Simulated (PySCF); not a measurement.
## Electronic structure of C5H6BCl2O (SMILES ClB(Cl)[C]1C=COCC1) (doublet) in real space

Input

```
{"job": {"kind": "epr", "basis": "pcH-1"}, "charge": 0, "multiplicity": 2}
Cl     2.581198     1.752060    -1.447833
B      2.196187     0.320203    -0.533105
Cl     3.486214    -0.798347    -0.202402
C      0.783301     0.058619    -0.053895
C      0.420973    -1.066200     0.703092
C     -0.871356    -1.272177     1.106180
O     -1.918510    -0.566585     0.680805
C     -1.663731     0.300896    -0.418233
C     -0.337929     1.041655    -0.282911
H      1.181200    -1.763134     1.016418
H     -1.154961    -2.045751     1.804592
H     -2.510691     0.988558    -0.455941
H     -1.654324    -0.306579    -1.333253
H     -0.383164     1.726392     0.571106
H     -0.158823     1.638380    -1.176531
```

Launched as:

```sh
OMP_NUM_THREADS=1 python probes_run.py task.json out
```

Geometry: GFN2-xTB.

These are results of UKS B3LYP, pcH-1 on B C Cl H O, non-relativistic, mean-field spin-orbit, GIAO in PySCF, not measurements.

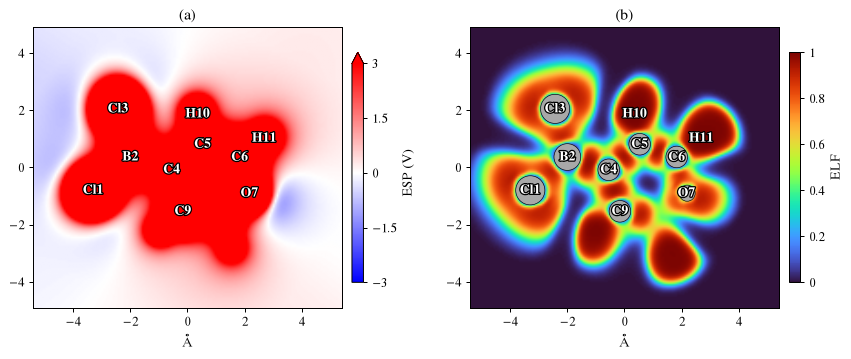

Figure 1. (a) electrostatic potential; (b) ELF on the plane of atoms C4, C5 and C6. Grey discs cover the atomic cores in the ELF map.

Describe what can be read from this map.

Atoms in the plane: Cl, B, C, O and H. C–O (1.33 Å): the ELF peaks at about 0.90 between the atoms: a polar covalent bond. C–C (1.37 Å): the ELF peaks at about 0.95 between the atoms (localised, covalent bonding). C–B (1.51 Å): the ELF peaks at about 0.95 between the atoms (localised, covalent bonding). B–Cl (1.74 Å): the ELF peaks at about 0.90 between the atoms: a shared but strongly polarised pair. C–H (1.08 Å): the ELF climbs to about 1 towards the hydrogen, as it does in any bond to H (an ordinary covalent bond to hydrogen). The ELF also peaks beside Cl1, O7 and Cl3, away from the bonds: non-bonding electrons, paired or unpaired. In this plane, outside the dense part of the molecule, the potential is most negative (−1.1 V) near O7.

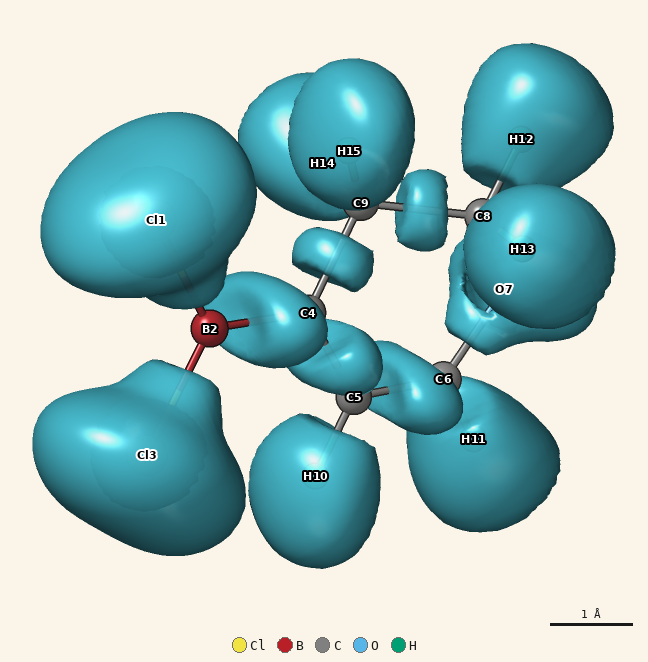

Figure 2. Isosurface of the electron localisation function at 0.75 (cyan), seen at a tilt. Only the valence region is drawn (cores and ρ < 0.01 e/Å³ removed).

Describe the localisation domains.

At this value the surface marks out one region between bonded B–C atoms (shared pairs), four regions between bonded C–C atoms (shared pairs), six regions around hydrogen nuclei, two regions on Cl in which the atom's valence shell and bonds are merged and one region on O in which the atom's valence shell and bonds are merged.

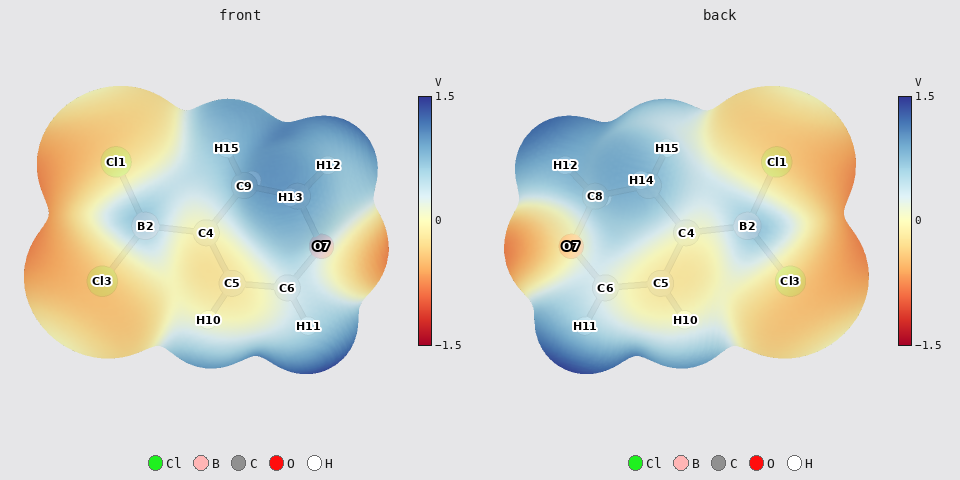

Figure 3. The molecular electrostatic potential painted on the density surface at 0.002 e/bohr³, seen from the front and from behind; red is negative and blue positive.

Where is the surface potential most negative and most positive?

The most negative region (about −0.8 V) lies over Cl1, Cl3 and O7, the most positive (about +1.4 V) over H11.

The PySCF run behind this (15 atoms in its input) took 2 min of wall time on one thread of Arm Neoverse V2, with a peak memory of 1.1 GiB. The host was shared with other jobs.
